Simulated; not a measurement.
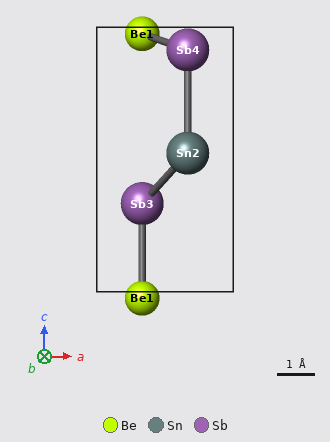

The structure (ball-and-stick view of the cell of the calculation, along the b axis; atoms are numbered from 1 in the order of the input). An atom can appear more than once, as a periodic image. Near neighbours in the periodic cell (some may lie outside the picture): Be has 4 Sb at 2.51 to 2.57 Å; Sn has 4 Sb at 2.80 to 2.82 Å; Sb has 1 Be at 2.57 Å and 3 Sn at 2.82 Å; Sb has 3 Be at 2.51 Å and 1 Sn at 2.80 Å.

# Single-point calculation of BeSnSb2

The run: single-point calculation of BeSnSb2 (P3m1, 4 atoms in the cell). Method and program: DFT, LDA, plane waves, PAW.

The structure was built on a prototype by a generator; it need not be a known phase. The run did not end well. The geometry comes from this level: r2SCAN. Figures and captions count atoms from 1; the log counts them from 0 in places.

**Input file**
```yaml
crystal:
  lattice:
    - [4.2762319256, 0.0, 0.0]
    - [-2.1381159628, 3.7033254801, 0.0]
    - [0.0, 0.0, 7.1630085478]
  atoms:
    - { symbol: Be, position: [0.3333333333, 0.6666666667, -0.0240960666] }
    - { symbol: Sn, position: [0.6666666667, 0.3333333333, 0.5247372248] }
    - { symbol: Sb, position: [0.3333333333, 0.6666666667, 0.334182026] }
    - { symbol: Sb, position: [0.6666666667, 0.3333333333, 0.9151768158] }
kpoints:
  mp_grid: { grid: [6, 6, 2] }
hamiltonian:
  xc: lda
scf:
  occupations: { method: fermi_dirac, width: 0.02 }
output:
  optics:
    e_range: [2, 20]
    de: 0.1
    sigma: 0.05
    scissors: -3
    scheme: gaussian
    drude_damping: 0.05
    bands: auto
```

Run on 4 threads of Arm Neoverse V2, 24 GiB of memory available, shared host.

Command:
```bash
dft run input.yaml --threads 4 --pin off --max-ram 3686MiB --backend cpu --events-out ev --progress --plain --runs-dir out
```

**Output**
```
Engine: dft, aarch64-unknown-linux-gnu
Pseudopotentials: kind: paw
Pseudopotential: Be, paw, valence charge 2, recommended cutoff 420 eV (normal), Be.paw
Pseudopotential: Sn, paw, valence charge 14, recommended cutoff 420 eV (normal), Sn.paw
Pseudopotential: Sb, paw, valence charge 15, recommended cutoff 420 eV (normal), Sb.paw
Functional definition: SPW92
  exchange = slater_x
  correlation = pw_c
Crystal: 4 atoms, lattice volume = 113.435 Å³
Basis set: ecut = 420 eV, 2225 PW (Γ)
Bands: 28, of which v1, the nominal top of the filled ones, is band 23 counted from 1 (22 counted from 0)
Symmetry: 6 space group operations
Space group: P3m1 (ITA 156), of the structure as read, at distance tolerance 4.8e-5 Å
k-points: 14 of 72 (time reversal used)
Non-local potential: Be, projectors of the file, l = 0: 2, l = 1: 2, l = 2: 1
Non-local potential: Sn, projectors of the file, l = 0: 2, l = 1: 2, l = 2: 2, l = 3: 2
Non-local potential: Sb, projectors of the file, l = 0: 2, l = 1: 2, l = 2: 2, l = 3: 2
PAW form: soft (Blöchl's): semilocal exchange-correlation on the pseudo side does not see the compensation charge
PAW frozen core: Be, regenerated for the run's functional, and the local potential with it (the file was generated under x = pbe(κ = 0.804, μ = 0.2195149727645171), c = pbe(β = 0.06672455060314922))
PAW frozen core: Sn, regenerated for the run's functional, and the local potential with it (the file was generated under x = pbe(κ = 0.804, μ = 0.2195149727645171), c = pbe(β = 0.06672455060314922))
PAW frozen core: Sb, regenerated for the run's functional, and the local potential with it (the file was generated under x = pbe(κ = 0.804, μ = 0.2195149727645171), c = pbe(β = 0.06672455060314922))
PAW one-centre angular grid: Be, 110 points (default); XC on 64 Gauss nodes
PAW one-centre angular grid: Sn, 590 points (default); XC on 64 Gauss nodes
PAW one-centre angular grid: Sb, 590 points (default); XC on 64 Gauss nodes
Initial density: superposition of atomic densities (neutral atoms: chi_scale 0, normalization atom), corrected by the library's trained network
Initial wavefunctions: pseudopotential atomic-orbital guess
Functional: x = slater, c = lda
SCF iter   1: F=—  HF=-18638.978322 eV  |F-HF|=—  |Δ(HF+E_count)|=         —  Δρ=6.58e-3  dr2=7.53e-2  ethr=1.77e-3  ⟨swp⟩=8.1  Hψ=2039  notcnv=0
preconditioner: auto → LDOS  [insulator: Δε(μ)=0.286 eV  Ē_g=7.610 eV  σ=0.020 eV  W_gap=0.63  n_scr=22 (ndim 8)  ℏωp=13.9 eV  f_vac=0.032  D(μ)=0.99/eV (n_scr^D=2)  ε∞_Penn≈4.4  β→1.0]
SCF iter   2: F=—  HF=-18638.971233 eV  |F-HF|=—  |Δ(HF+E_count)|=   7.09e-3  Δρ=3.77e-3  dr2=5.84e-2  ethr=1.64e-4  ⟨swp⟩=3.4  Hψ=939  notcnv=0  defer=8
SCF iter   3: F=—  HF=-18638.957949 eV  |F-HF|=—  |Δ(HF+E_count)|=   1.33e-2  Δρ=1.29e-3  dr2=6.66e-3  ethr=1.27e-4  ⟨swp⟩=3.2  Hψ=761  notcnv=0  defer=8
SCF iter   4: F=—  HF=-18638.956458 eV  |F-HF|=—  |Δ(HF+E_count)|=   1.49e-3  Δρ=2.78e-4  dr2=1.48e-4  ethr=1.45e-5  ⟨swp⟩=2.6  Hψ=708  notcnv=0  defer=8
SCF iter   5: F=—  HF=-18638.956418 eV  |F-HF|=—  |Δ(HF+E_count)|=   3.97e-5  Δρ=4.79e-5  dr2=3.91e-6  ethr=3.22e-7  ⟨swp⟩=2.0  Hψ=566  notcnv=0  defer=8
SCF iter   6: F=—  HF=-18638.956416 eV  |F-HF|=—  |Δ(HF+E_count)|=   2.53e-6  Δρ=1.30e-5  dr2=2.77e-7  ethr=8.50e-9  ⟨swp⟩=2.0  Hψ=462  notcnv=0  defer=8
SCF iter   7: F=—  HF=-18638.956416 eV  |F-HF|=—  |Δ(HF+E_count)|=   2.88e-8  Δρ=3.10e-6  dr2=1.17e-8  ethr=6.02e-10  ⟨swp⟩=2.0  Hψ=562  notcnv=0  defer=8
SCF iter   8: F=—  HF=-18638.956416 eV  |F-HF|=—  |Δ(HF+E_count)|=   2.37e-9  Δρ=8.94e-7  dr2=7.84e-10  ethr=2.54e-11  ⟨swp⟩=2.0  Hψ=637  notcnv=0  defer=8
SCF iter   9: F=—  HF=-18638.956416 eV  |F-HF|=—  |Δ(HF+E_count)|=  2.84e-10  Δρ=1.82e-7  dr2=4.44e-11  ethr=1.70e-12  ⟨swp⟩=2.0  Hψ=638  notcnv=0  defer=8
SCF iter  10: F=-18638.956416 eV  HF=-18638.956416 eV  |F-HF|=0.00e0  |Δ(HF+E_count)|=  3.64e-12  Δρ=5.79e-8  dr2=3.80e-12  ethr=1.00e-12  ⟨swp⟩=6.1  Hψ=1175  notcnv=0
SCF 1 converged in 10 iterations: F = -18638.956416 eV  dr2 = 3.80e-12
  greatest PAW one-centre occupation: 0.998 electrons in one spin orbital (limit 2), on the Sb atom at site 2 (counted from 0), in its partial waves of l = 2
```

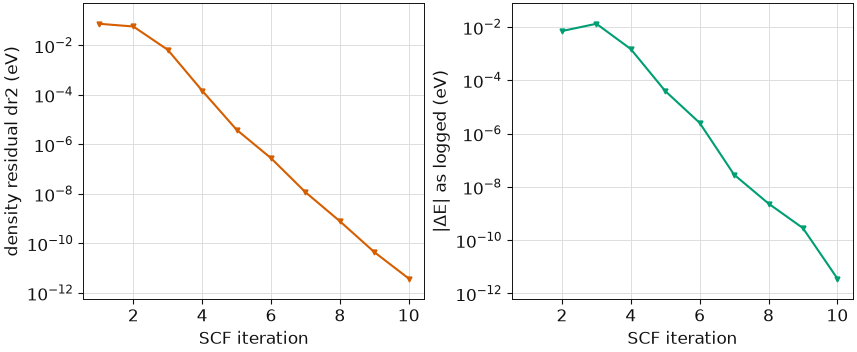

Convergence of the self-consistent field: density residual dr2 and size of the energy change against the SCF iteration. The residual falls at every step. The field converged; the run failed or was cut off later.

```
NSCF: frozen V_eff on 14 k-points
SCF converged after 10 iterations
Free energy (F): -18638.956416 eV
Harris-Foulkes:  -18638.956416 eV  (|F-HF|=0.00e0)
Internal energy: -18638.955037 eV  (E = F + TS)
E sigma→0 (E₀):  -18638.955726 eV
Entropy (-TS):   -0.001379 eV (-0.345 meV/atom)
Fermi energy:    7.657275 eV
--- Per-component energies (eV) ---
  E_band       = -525.485435
  E_kinetic    = 623.379412
  E_local      = -4832.527086  (includes V_loc(G=0)·N_el)
  E_nonlocal   = 711.336640
  E_hartree    = 2318.675538
  E_xc         = -672.329865
  E_vxc        = -311.707876  (∫ρ·V_xc dr)
  E_paw        = -12906.574399  (= ΣΔE_a)
  E_vpaw       = -1353.317644  (= ΣTr[D̂ρ^β])
  E_aug_tail   = -0.000005  (compensation charges beyond the density's cutoff)
  E_ewald      = -3882.488103
  E_core_change = 1.572832  (= ΣΔE_core)
  E_smearing   = -0.001379  (= −TS)
  E_closure    = -0.000000  (closes the sum)
  Σ components = -18638.956416   (vs F -18638.956416, Δ=0.00e0)
--- Band table (eV; the first three rows and the last of 14) ---
  k-point 0: bands = ["-21.5869", "-21.5869", "-21.5412", "-21.5412", "-21.5363", "-20.9692", "-20.8961", "-20.8961", "-20.7637", "-20.7637", "-14.2528", "-14.2528", "-14.2342", "-14.2097", "-14.2097", "-4.2448", "-2.0619", "0.6733", "6.2321", "6.2321", "6.7940", "7.3423", "7.6985", "7.6985", "9.6377", "9.6377", "9.6379", "10.4318"]
  k-point 1: bands = ["-21.5868", "-21.5868", "-21.5412", "-21.5412", "-21.5363", "-20.9691", "-20.8960", "-20.8960", "-20.7637", "-20.7637", "-14.2528", "-14.2528", "-14.2343", "-14.2098", "-14.2098", "-4.0460", "-2.7068", "2.3270", "3.9505", "6.5650", "6.5650", "7.0902", "7.0902", "8.4702", "9.6038", "10.1153", "10.1153", "11.4463"]
  k-point 2: bands = ["-21.5866", "-21.5855", "-21.5415", "-21.5411", "-21.5356", "-20.9685", "-20.8965", "-20.8962", "-20.7635", "-20.7622", "-14.2568", "-14.2494", "-14.2313", "-14.2119", "-14.2102", "-3.9852", "-1.9006", "0.7555", "4.4467", "5.7515", "5.9421", "6.7678", "7.3148", "8.2518", "9.3755", "10.1324", "10.6056", "11.0670"]
  k-point 13: bands = ["-21.5836", "-21.5833", "-21.5416", "-21.5415", "-21.5333", "-20.9662", "-20.8974", "-20.8973", "-20.7602", "-20.7593", "-14.2652", "-14.2435", "-14.2236", "-14.2155", "-14.2139", "-2.0579", "-1.7251", "-0.1672", "2.9036", "3.4445", "4.2993", "5.5190", "6.0251", "7.7582", "9.2149", "10.0086", "12.2212", "12.4333"]
Error: optics analysis refused: output.optics.scissors = -3 eV cannot be applied: band 22 at k-point 0 (solve channel 0) holds f = 2.257e-1 (where the SCF narrowed its smearing, at scf.occupations.width as typed), while an insulator holds g_s = 2 up to the highest filled band and none above it, so the state has no one set of filled bands for the shift to part from the empty ones. If a smearing fills the bands of a crystal with a gap, narrow scf.occupations.width until they fill whole; or set output.optics.scissors to 0; or drop output.optics
```

**What the run reported**

- outcome: ended with an error
- space group (tolerance 0.01 Å): P3m1 (156)
- electrons treated: 46
- free energy: −18638.9564 eV
- Fermi energy: 7.657 eV
- wall time: 7.3 s (CPU time 27 s)
- peak memory: 0.68 GiB

Some settings of this run were drawn to be unusual or wrong. The run ended with an error. Notes on the run: an analysis step after the SCF failed.
